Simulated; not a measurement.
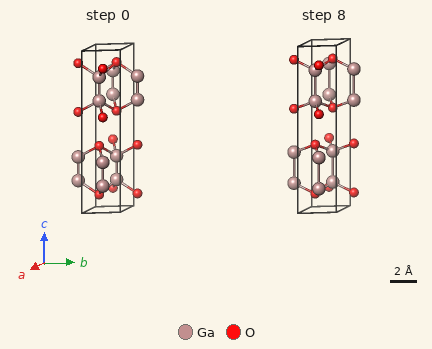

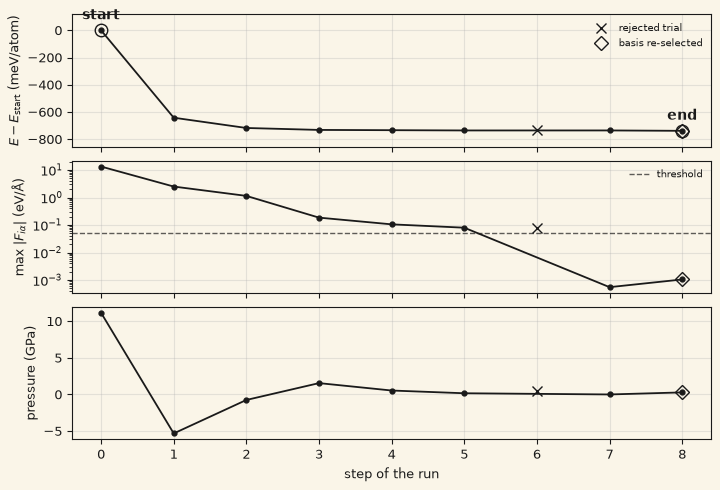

First and last geometry of a relaxation of solid GaO (a generated structure, set up in P6_3/mmc) (coarse preliminary run), with the history of the run. Style: ball-and-stick. Shown: the cell of the calculation, slightly off an axis.

Computed with an electronic-structure code, DFT PBE, scalar-relativistic, plane waves, PAW. Settings: plane-wave cutoff 420 eV; k-point mesh 6 × 6 × 2; occupations gaussian; smearing width 0.1 eV; no spin polarisation; cell and atoms relaxed; force threshold 0.05 eV/Å; at most 80 steps.

Read the history and describe the run.

Answer. It converged. Over 6 accepted moves (8 points after the start) the energy falls by 738 meV per atom. Largest force component: 13 eV/Å at the start, 0.0011 eV/Å at the end. The pressure goes from 11.15 to 0.28 GPa. The line search rejected the trial step at point 6 of the run, counted from 0. The SCF was repeated once at an unchanged geometry on a basis and grid sized afresh for the cell, which shifted the energy by 2.8 meV per atom at most. The largest moves relative to the cell, 0.27 Å, are those of Ga atoms. Largest moves by element: Ga 0.27 Å, O 0.04 Å. The volume changes by +5.0 %, with a = b 3.074 → 3.107 Å (+1.1 %), c 13.077 → 13.439 Å (+2.8 %). Among the contacts that change: Ga–Ga 1.909 → 2.503 Å, Ga–O 2.041 → 1.934 Å. Among the angles between lasting bonds that change: Ga–O–Ga 97.7° → 106.9°, O–Ga–O 97.7° → 106.9°, Ga–Ga–O 119.6° → 112.0°. The space group stays P6_3/mmc (No. 194). The run took 26 s on 2 threads of Arm Neoverse V2, on a shared host, peak memory 0.42 GiB.

Limits of the set-up: without a dispersion correction the spacing of layers or molecules that only dispersion holds together is unreliable.
